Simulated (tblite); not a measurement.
# C11H13: the cost of one run

The runs use tblite 0.8.0 and PySCF 2.14.0, with density-fitted response routines of our own; the level of theory stands in each step. All values are computed, except where a source is named. Atoms count from 0, in the outputs and in this text.

## Step 1: The molecule as given

24 atoms, charge 1, multiplicity 1; geometry from: force field or distance geometry start.

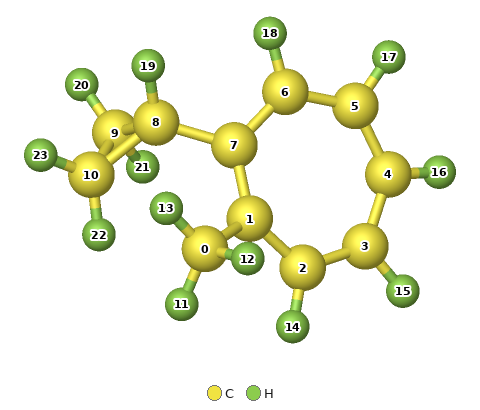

The starting geometry (carbon yellow, hydrogen green), atoms numbered.

## Step 2: Relaxing the molecule with GFN2-xTB

Job settings and geometry (Å):

```
{"job": {"kind": "relax", "xc": "GFN2-xTB", "basis": "xTB"}, "charge": 1, "multiplicity": 1}
C     -0.567200    -2.080300     0.386300
C      0.291000    -0.894400     0.038600
C      1.452200    -1.191400    -0.685800
C      2.586800    -0.379800    -0.742100
C      2.811500     0.850200    -0.119800
C      1.972300     1.581500     0.720400
C      0.624200     1.368400     1.003700
C     -0.158300     0.319900     0.524200
C     -1.607200     0.528600     0.510500
C     -2.081300     1.214300    -0.779500
C     -2.548000    -0.160200    -0.425500
H     -0.760800    -2.720600    -0.487100
H      0.085500    -2.699600     1.065900
H     -1.433600    -1.827700     0.995700
H      1.446700    -2.094900    -1.271800
H      3.430200    -0.774200    -1.310700
H      3.784300     1.316200    -0.350000
H      2.433400     2.421900     1.229700
H      0.151500     2.085100     1.672000
H     -1.997300     1.012300     1.449100
H     -2.761700     2.094200    -0.672900
H     -1.373000     1.269700    -1.638300
H     -2.212900    -0.926700    -1.115200
H     -3.580300    -0.292900     0.010000
```

Command:

```
> OMP_NUM_THREADS=2 python probes_run.py task.json out
```

This one command runs all jobs of the session in turn.

**Question.** How long does this first job take on 2 threads of Intel Xeon Platinum 8375C at 2.90GHz, shared host, and how much memory does it need?

About 1.8 s, with a peak of 0.18 GiB.
